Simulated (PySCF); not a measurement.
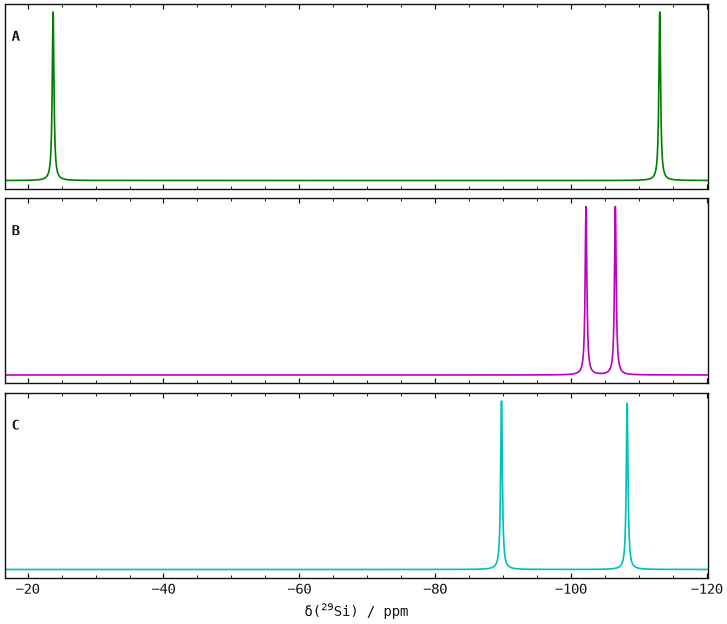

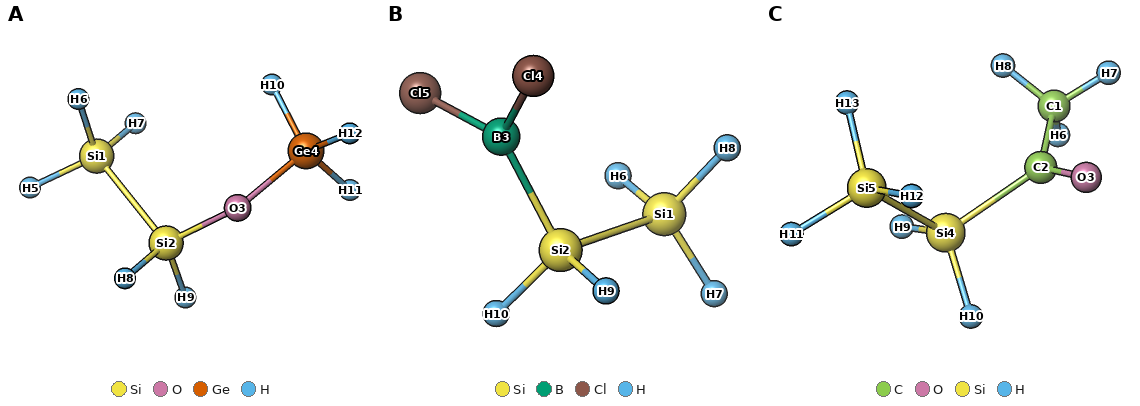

Related molecules: A is GeSi₂H₈O, SMILES [SiH3][SiH2][O][GeH3], singlet; B is BSi₂H₅Cl₂, SMILES [SiH3][SiH2]B(Cl)Cl; C is C₂H₈OSi₂, SMILES CC(=O)[SiH2][SiH3]. GIAO ²⁹Si shifts against TMS, ωB97X-D/pcSseg-2 in PySCF, at a PBE0-D3(BJ)/def2-SVP geometry (no frequency check); fully decoupled, line heights follow the number of nuclei within a panel, widths are arbitrary (no quadrupolar broadening); values of one conformer, averaged over nuclei that symmetry or rotation about single bonds exchange, these motions taken as fast; other conformers aren't averaged in.

Question: Assign the ²⁹Si signals of each molecule.

Answer: A: −23.8 (Si2); −113.1 (Si1)
B: −102.2 (Si2); −106.5 (Si1)
C: −89.8 (Si4); −108.3 (Si5)

Limits of at least one run: relativity, spin-orbit coupling included, is left out, which matters for Ge nuclei and their neighbours.

Run times: 3 timed runs behind this (wB97X-D/pcSseg-2 NMR shielding; inputs of 10 to 13 atoms) needed 48 to 54 s of wall time each, on one thread (processor not recorded).
